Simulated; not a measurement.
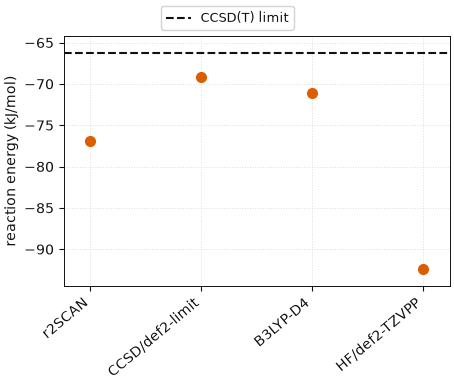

Electronic reaction energy of C₃H₈Cl₂GaN (CC(C)[NH][Ga]([Cl])[Cl]) + HBr (Br) → GaBrCl₂ ([Cl][Ga]([Cl])[Br]) + C₃H₉N (CC(C)N) (SMILES in brackets) at several levels (functionals in def2-TZVPP unless a basis is named), isolated molecules at PBE0-D4 triple-zeta geometries, minima by their frequencies, no zero-point or thermal terms. The line is frozen-core CCSD(T) at the basis limit (MP2 extrapolated from triple and quadruple zeta, plus CCSD(T) less MP2 in a smaller set). No dispersion term is added to r2SCAN.

Which level comes closest to the line (CCSD(T) limit), and which misses most?

Closest CCSD/def2-limit (−69.1 kJ/mol), against −66.3 kJ/mol; farthest HF/def2-TZVPP (−92.4 kJ/mol).

Give the values.

```
          level  kJ/mol  less CCSD(T) limit
         r2SCAN   −76.9               −10.6
CCSD/def2-limit   −69.1                −2.8
       B3LYP-D4   −71.0                −4.7
  HF/def2-TZVPP   −92.4               −26.1
  CCSD(T) limit   −66.3                 0.0
```

Caveats: no scalar relativity up to krypton; outer-core shells are correlated without core-valence functions, which makes the correlated values less sure; one conformer of each flexible molecule.
